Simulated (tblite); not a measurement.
**Run report: C$_{2}$H$_{13}$N$_{3}$OSi$_{3}$, relaxed scan**

C$_{2}$H$_{13}$N$_{3}$OSi$_{3}$, computed with GFN2-xTB relaxed scan under a harmonic restraint, gas phase (tblite 0.8.0).

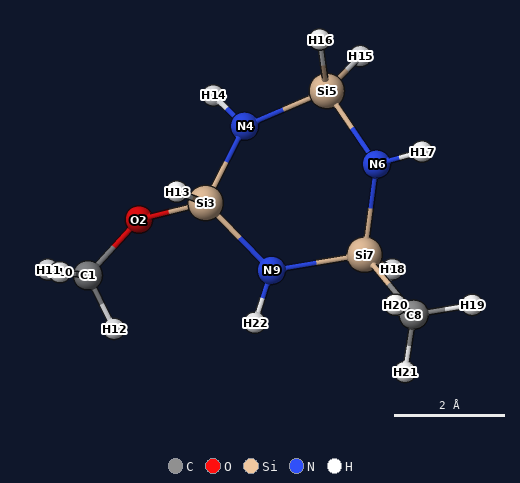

Figure 1. The structure (ball-and-stick view, seen at a tilt; atoms are numbered from 1 in the order of the input).

## Results in brief

```json
{"quantity": "outcome", "value": "converged"}
{"quantity": "hardware", "value": "1 CPU thread, shared host"}
{"quantity": "wall time", "value": "1.3 s"}
{"quantity": "peak memory", "value": "0.19 GiB"}
```

## The input
```
{"job": {"xc": "GFN2-xTB", "basis": "xTB", "coordinate": [["t", [13, 2, 4, 3], 0.3333333333333333], ["t", [2, 4, 13, 3], 0.3333333333333333], ["t", [4, 13, 2, 3], 0.3333333333333333]], "kind": "drive"}, "charge": 0, "multiplicity": 1}
C      3.344838    -1.491019     0.178440
O      2.632079    -0.310793     0.350646
Si     1.300646     0.122079    -0.475530
N      0.970279     1.684110     0.146949
Si    -0.482075     2.545700    -0.164198
N     -1.694852     1.349392    -0.434088
Si    -1.669491    -0.279729     0.137972
C     -2.961750    -1.294346    -0.806909
N     -0.076382    -0.872851    -0.177787
H      3.662245    -1.607100    -0.860978
H      4.226526    -1.454320     0.819737
H      2.739323    -2.358773     0.453177
H      1.580783     0.119531    -1.920073
H      1.731187     2.181038     0.572551
H     -0.744090     3.378245     1.017304
H     -0.420762     3.352349    -1.391904
H     -2.563186     1.683056    -0.814053
H     -1.940857    -0.338339     1.588759
H     -3.960985    -0.923410    -0.606820
H     -2.802916    -1.262293    -1.879951
H     -2.936037    -2.334060    -0.499532
H      0.055065    -1.869082    -0.151848
```

The first line tells a small driver script what to run in tblite; the rest is the geometry in Å.

Command:
```bash
OMP_NUM_THREADS=1 python <driver script> task.json out
```

## What the program printed
```
point  coordinate     E/eV
  0     -5.000     -792.53629
  1     -3.300     -792.53608
  2     -1.700     -792.53538
  3     -0.100     -792.53455
  4      1.500     -792.53348
  5      3.200     -792.53244
  6      4.800     -792.53121
  7      6.400     -792.53002
```

Hardware used: one thread of Arm Neoverse N1. The machine was shared with other jobs.
